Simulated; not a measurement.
## Run report: C2H4Cl2Ge, single-point calculation

The run: single-point calculation of C2H4Cl2Ge, SMILES C=[CH][GeH]([Cl])[Cl]. Method and program: RKS PBE0-d3bjatm/def2-TZVPP.

The geometry comes from this level: PBE0-D4/def2-TZVP.

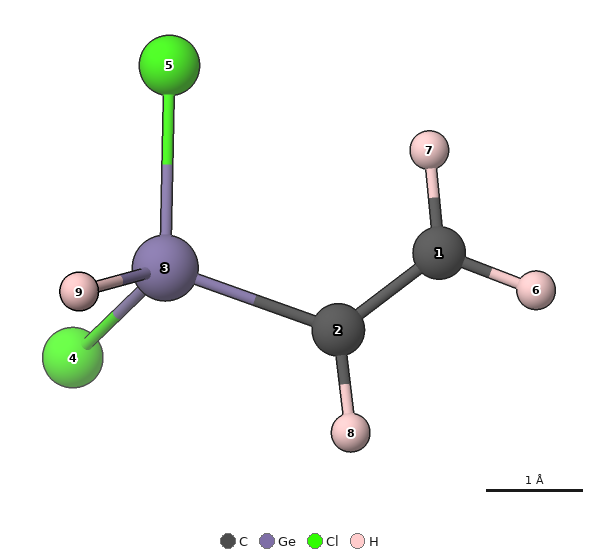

Fig. 1: The structure as given in the input (ball-and-stick view, seen on its broad side; atoms are numbered from 1 in the order of the input). Sticks mark near contacts. Bond lengths as drawn: Cl–Ge 2.15 Å, C–C 1.33 Å, C–Ge 1.92 Å, C–H 1.09 Å and Ge–H 1.53 Å.

Input file
```yaml
crystal:
  periodic: [true, true, true]
  atoms:
    - {symbol: C, position_ang: [1.615235, -0.044807, -0.059890]}
    - {symbol: C, position_ang: [0.466787, -0.699743, 0.039154]}
    - {symbol: Ge, position_ang: [-1.231700, 0.191598, 0.176724]}
    - {symbol: Cl, position_ang: [-2.476371, -0.432005, -1.459688]}
    - {symbol: Cl, position_ang: [-0.916856, 2.307613, 0.001907]}
    - {symbol: H, position_ang: [2.561782, -0.571297, -0.138587]}
    - {symbol: H, position_ang: [1.657867, 1.039796, -0.070966]}
    - {symbol: H, position_ang: [0.448920, -1.786696, 0.038334]}
    - {symbol: H, position_ang: [-2.037263, -0.050958, 1.456012]}
basis:
  gaussian: {orbitals: def2-TZVPP}
hamiltonian: {xc: {name: PBE0}, dispersion: d3bjatm}
```

Hardware: 4 threads of Arm Neoverse V2, 23 GiB of memory available, shared host.

Run as:
```bash
dft run in.yaml --threads 4 --pin off --events-out ev --progress --plain --max-ram 10444MiB
```

What the program printed
```
Error: YAML parse error: error: line 2 column 3: crystal: missing field `lattice` (a structure is typed as `lattice` and `atoms`, a molecule's as `atoms` in Å alone, or read from a run's directory, `checkpoint`)
 --> <input>:2:3
  |
1 | crystal:
2 |   periodic: [true, true, true]
  |   ^ crystal: missing field `lattice` (a structure is typed as `lattice` and `atoms`, a molecule's as `atoms` in Å alone, or read from a run's directory, `checkpoint`)
3 |   atoms:
4 |     - {symbol: C, position_ang: [1.615235, -0.044807, -0.059890]}
  |
```

What the run reported

| quantity | value |
| --- | --- |
| outcome | refused by the program |

What went wrong

A setting was made wrong on purpose: periodic. The program refused the input: “YAML parse error: error: line 2 column 3: crystal: missing field `lattice` (a structure is typed as `lattice` and `atoms`, a molecule's as `atoms` in Å alone, or read from a run's directory, `checkpoint`) --> <input>:2:3 | 1 | crystal: 2 | periodic: [true, true, true] | ^ crystal: missing field `lattice` (a structure …”

The run behind this (9 atoms in its input) lasted 0.05 s of wall time on 4 threads of Arm Neoverse V2. The machine was shared, and the program was a development build.
